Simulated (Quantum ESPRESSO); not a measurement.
# Electron bands of InS

A single layer of InS with a hexagonal cell, 5.2 Å from its lowest to its highest nuclei, with a = 3.925 Å in the plane. These bands were taken from a PBE calculation by Quantum ESPRESSO (a plane-wave cutoff of 1088 eV). Dots are the computed points. Zero is the top of the valence band.

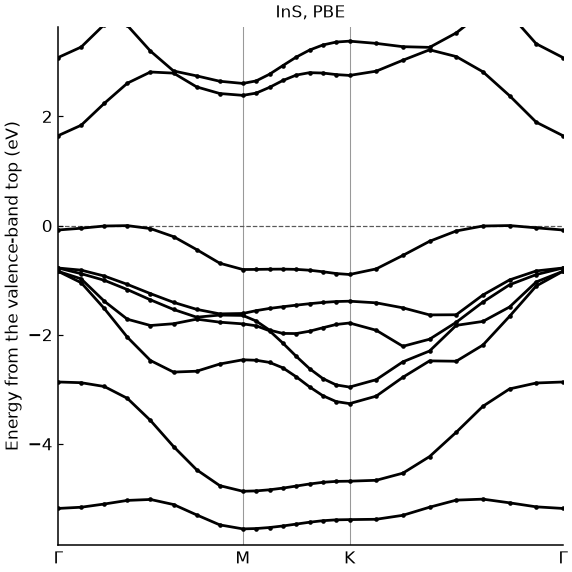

Along this path the valence-band top lies between Γ and K (about 25 % of the way from Γ) and the conduction-band bottom at Γ. The gap between them is 1.65 eV and indirect; the smallest vertical gap is 1.73 eV, at Γ. Another maximum, between Γ and M (about 38 % of the way from Γ), lies only 1 meV lower. The top valence bands (7 of them) reach down to −5.6 eV. PBE as a rule gives too small a gap, so the measured one is probably larger. Spin–orbit coupling is left out.

```
point  highest filled (eV)  lowest empty (eV)  difference (eV)
    Γ                −0.08               1.65             1.73
    M                −0.81               2.39             3.19
    K                −0.90               2.75             3.65
```

Wall times in the study that this comes from, which may hold more runs than are used here (Quantum ESPRESSO's pw.x, PBE, InS, 4 atoms, cutoff 80 Ry), all on 8 MPI ranks of Arm Neoverse V1, shared host:

| run | k-mesh | wall time |
| --- | --- | --- |
| SCF | 9×9×1 | 38 s |
| bands at fixed density | – | 20 s |

Each time is that of one step. Some steps read the files of earlier runs, which need not all be listed here.

[This study's Quantum ESPRESSO runs used version 7.5.]
